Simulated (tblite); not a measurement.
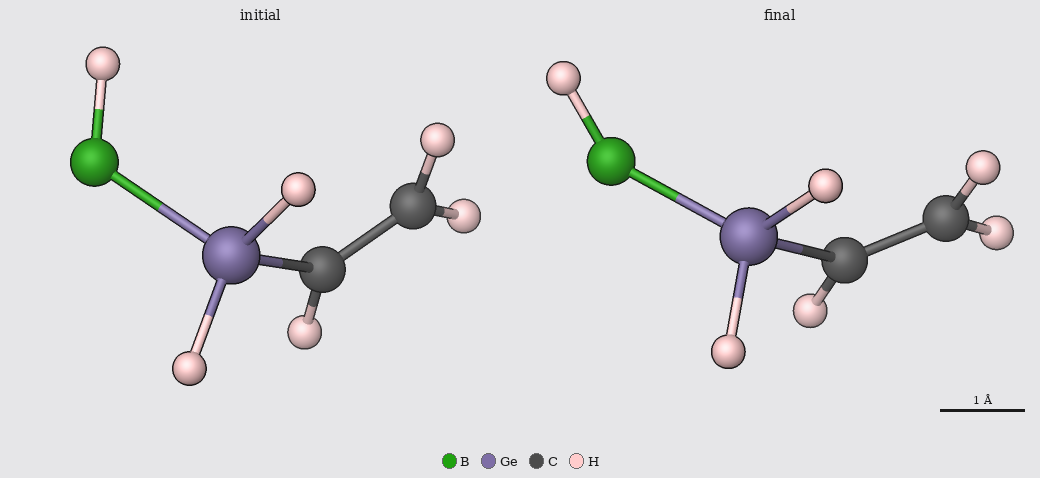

The structure of C2H6BGe (multiplicity 2) before (left) and after (right) a relaxation, at one scale.

Style: ball-and-stick. Shown at a tilt.

All numbers below come from GFN2-xTB geometry optimisation, gas phase (tblite 0.8.0). 

Question: Summarise the run.

Answer: The largest move after the best rigid fit is that of an H atom, 0.75 Å. Largest moves by element: H 0.75 Å, Ge 0.23 Å, C 0.21 Å, B 0.06 Å. Near-neighbour distances that change, for instance: B–Ge 2.045 → 1.945 Å, C–Ge 1.901 → 1.961 Å, Ge–H 1.544 → 1.510 Å, B–H 1.189 → 1.156 Å. Among the angles between lasting bonds that change: Ge–B–H 119.6° → 142.5°, B–Ge–H 107.6° → 120.1°, H–Ge–H 112.4° → 102.3°. Among other motions, groups turn about B–Ge by about 30°. The energy falls by 6.46 kcal/mol in 77 geometry steps. The run took 0.23 s on 1 thread of Arm Neoverse V2, on a shared host.
